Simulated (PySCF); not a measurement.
## Electronic structure of C$_{5}$H$_{7}$NO$_{3}$Si (SMILES C/C=C(/C#N)O[SiH2]OC=O) in real space

```xyz
17

C    -3.0770    0.3317    0.2400
C    -2.1454   -0.8235    0.3122
C    -0.8120   -0.7099    0.3843
C    -0.0065   -1.8752    0.4507
N     0.6431   -2.8183    0.5100
O    -0.1921    0.5013    0.3886
Si    1.3423    0.9769    0.5793
O     2.2073    0.1659   -0.5891
C     3.4757    0.3712   -0.8555
O     4.1699    1.1857   -0.3293
H    -2.5247    1.2672    0.2376
H    -3.7564    0.3157    1.0918
H    -3.6839    0.2657   -0.6626
H    -2.5737   -1.8151    0.3053
H     1.2049    2.3794    0.2476
H     1.8982    0.6088    1.8719
H     3.8232   -0.3155   -1.6466
```

Geometry: GFN2-xTB.

These are results of PySCF 2.14.0, PBE0/pcSseg-1, SCF density, gas phase, non-relativistic, not measurements.

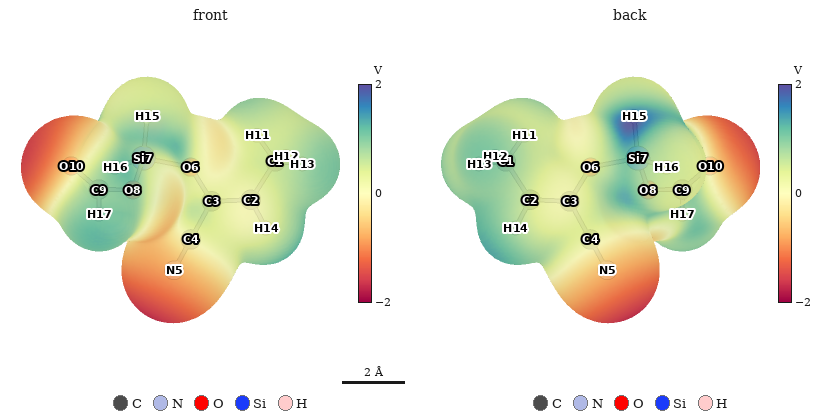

Figure 1. The electrostatic potential painted on the density surface at 0.002 e/bohr³, seen from the front and from behind; the colour scale runs from red (negative) to blue (positive).

Question: Which sites attract a positive test charge, and which a negative one?

Answer: A positive charge is drawn to the negative regions and a negative charge to the positive ones. The most negative region (about −1.6 V) lies over N5, the most positive (about +1.7 V) over Si7. N5 is a likely acceptor of a hydrogen bond.

Question: What dipole moment does the calculation give?

Answer: Its dipole moment is 4.01 D.

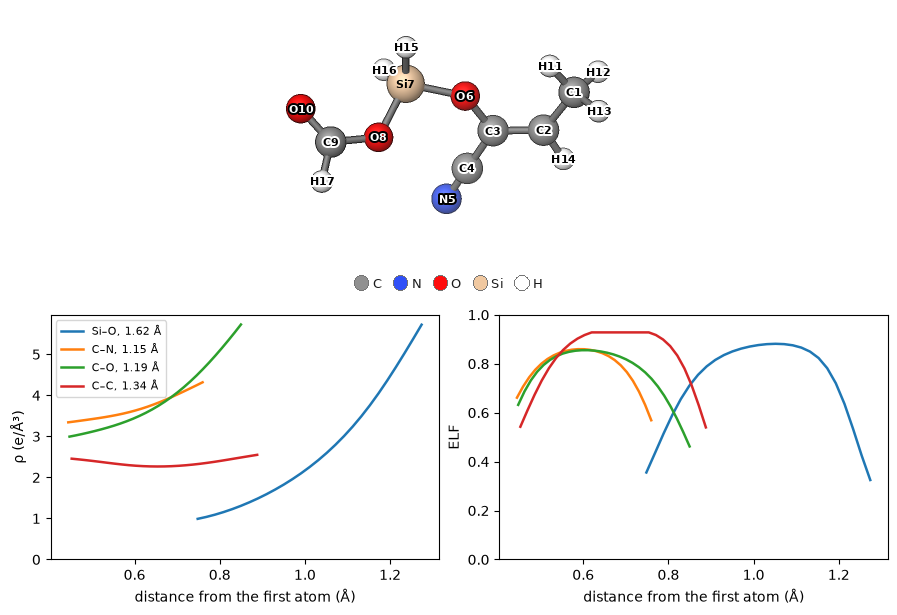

Figure 2. Electron density and ELF along straight lines between neighbouring atoms. The curves leave out the atomic cores. The structure is drawn too.

Question: Compare the contacts.

Answer: Si–O (1.62 Å): ρ at the midpoint is about 1.2 e/Å³; the ELF peaks at about 0.90 between the atoms, as expected for a short, strongly polar bond.
C–N (1.15 Å): ρ is about 3.6 e/Å³ halfway; the ELF peaks at about 0.85 between the atoms (a short, multiple covalent bond).
C–O (1.19 Å): ρ is about 3.4 e/Å³ halfway; the ELF peaks at about 0.85 between the atoms (a short, multiple covalent bond).
C–C (1.34 Å): ρ is about 2.3 e/Å³ halfway; the ELF peaks at about 0.95 between the atoms; a short, multiple covalent bond.

The PBE0/pcSseg-1 NMR shielding run behind this (17 atoms in its input) took 71 s of wall time on one thread of Arm Neoverse V1, with a peak memory of 0.91 GiB. The host was shared with other jobs.
